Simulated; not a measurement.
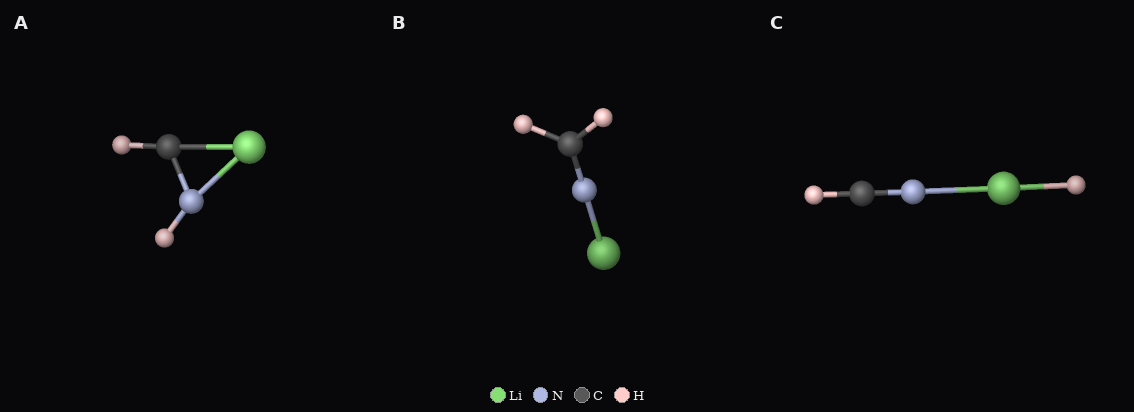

3 stationary structures of one formula. Geometries: PBE0-D4/def2-TZVP. Electronic energies: r2SCAN-D4/def2-TZVPP, without zero-point energy. No frequency run is at hand to confirm each as a minimum.

### Rank them by energy, lowest first.

B is lowest (C2v); A lies 24.4 kJ/mol above it (Cs), C lies 85.1 kJ/mol above it (C∞v).

Cost: 3 timed runs behind this (r2SCAN-D4/def2-TZVPP; inputs of 5 atoms) needed 1.6 to 1.8 s of wall time each, on 2 threads of Arm Neoverse V1. The hosts were shared, and the program was a development build.
